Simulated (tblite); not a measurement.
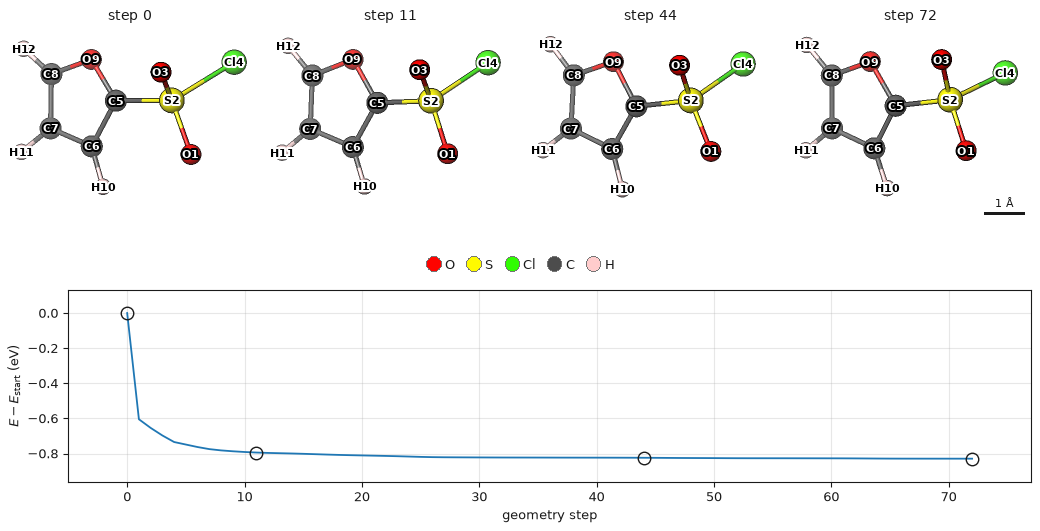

Frames of a relaxation of C$_{4}$H$_{3}$ClO$_{3}$S, marked on the history of the run. Style: ball-and-stick. Shown at a tilt.

All numbers below come from GFN2-xTB geometry optimisation, gas phase (tblite 0.8.0). 

> What happens along the run?

The largest move after the best rigid fit is that of Cl4, 0.43 Å. Largest moves by element: Cl 0.43 Å, O 0.39 Å, H 0.28 Å, C 0.15 Å, S 0.14 Å. Near-neighbour distances that change, for instance: S2–O3 1.523 → 1.422 Å, O1–S2 1.499 → 1.424 Å, S2–Cl4 2.082 → 2.039 Å, C6–C7 1.379 → 1.415 Å. Among the angles between lasting bonds that change: O1–S2–O3 107.8° → 120.1°, Cl4–S2–C5 111.5° → 100.6°, O9–C8–H12 127.2° → 117.4°. Over 72 geometry steps the energy falls by 0.829 eV. Cost: 0.44 s on 1 thread of Arm Neoverse V2, on a shared host. From step 0 to 11: H12 moves most (0.16 Å), energy −0.794 eV. From step 11 to 44: Cl4 moves most (0.21 Å), energy −0.030 eV. From step 44 to 72: Cl4 moves most (0.25 Å), energy −0.005 eV.

```csv
step,"E − E(0), eV"
0,0.0000
1,-0.6049
2,-0.6541
3,-0.6973
4,-0.7346
5,-0.7489
6,-0.7631
7,-0.7749
8,-0.7822
9,-0.7872
10,-0.7913
13,-0.7983
17,-0.8060
20,-0.8109
23,-0.8153
26,-0.8206
30,-0.8223
33,-0.8229
36,-0.8232
39,-0.8235
43,-0.8240
46,-0.8250
49,-0.8259
52,-0.8268
56,-0.8270
59,-0.8273
62,-0.8278
65,-0.8290
69,-0.8293
72,-0.8294
```
